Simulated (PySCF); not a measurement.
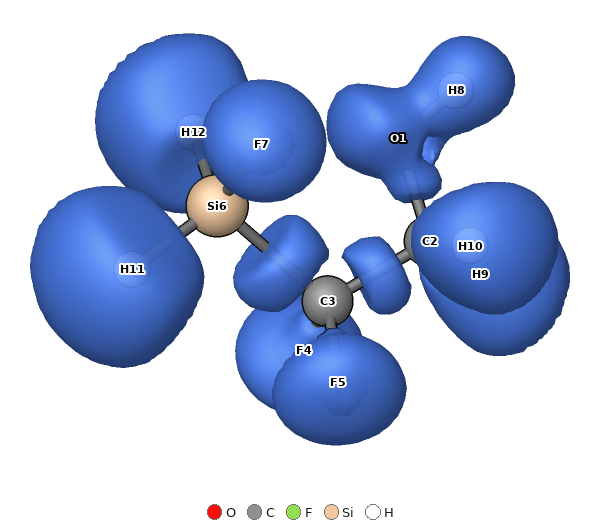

*C$_{2}$H$_{5}$F$_{3}$OSi (SMILES OCC(F)(F)[SiH2]F). Isosurface of the electron localisation function at 0.75 (blue), seen at a tilt. Only the valence region is drawn (cores and ρ < 0.01 e/Å³ removed).*

Geometry: GFN2-xTB.

Computed with CAM-B3LYP/def2-SVPD, SCF density, gas phase (PySCF).

Input file:

```
{"job": {"kind": "uv", "xc": "CAM-B3LYP", "basis": "def2-SVPD", "nstates": 8, "ntriplets": 3}, "charge": 0, "multiplicity": 1}
O     -0.896083     1.115643     0.943626
C     -1.241233    -0.156846     0.449382
C      0.079731    -0.906587     0.377380
F      0.261345    -1.656785     1.508360
F      0.043452    -1.831310    -0.632135
Si     1.522642     0.367149     0.156744
F      1.078443     1.296234    -1.077195
H     -1.613079     1.741096     0.798026
H     -1.952801    -0.665573     1.112126
H     -1.656860    -0.101447    -0.562788
H      2.669661    -0.382442    -0.328849
H      1.705980     1.180181     1.335702
```

Run with:

```sh
OMP_NUM_THREADS=1 python probes_run.py task.json out
```

What do the ELF domains correspond to?

At this value the surface marks out one region between bonded C–C atoms (shared pairs), one region between bonded C–Si atoms (shared pairs), four regions around hydrogen nuclei, two regions on F in which the atom's valence shell and bonds are merged, one region wrapped around F (its lone pairs, merged into a ring or cap) and one joined region spread over several atoms (H, O), in which their bonds and any lone pairs are merged. Profiles from the grid: C–F (1.37 Å): the ELF peaks at about 0.85 between the atoms: a polar covalent bond. C–O (1.41 Å): the ELF peaks at about 0.90 between the atoms, as expected for a polar covalent bond.

The TDDFT CAM-B3LYP/def2-SVPD run behind this (12 atoms in its input) took 80 s (wall time) on one thread of Arm Neoverse N1, with a peak memory of 0.86 GiB. The host was shared, so the time is rough.
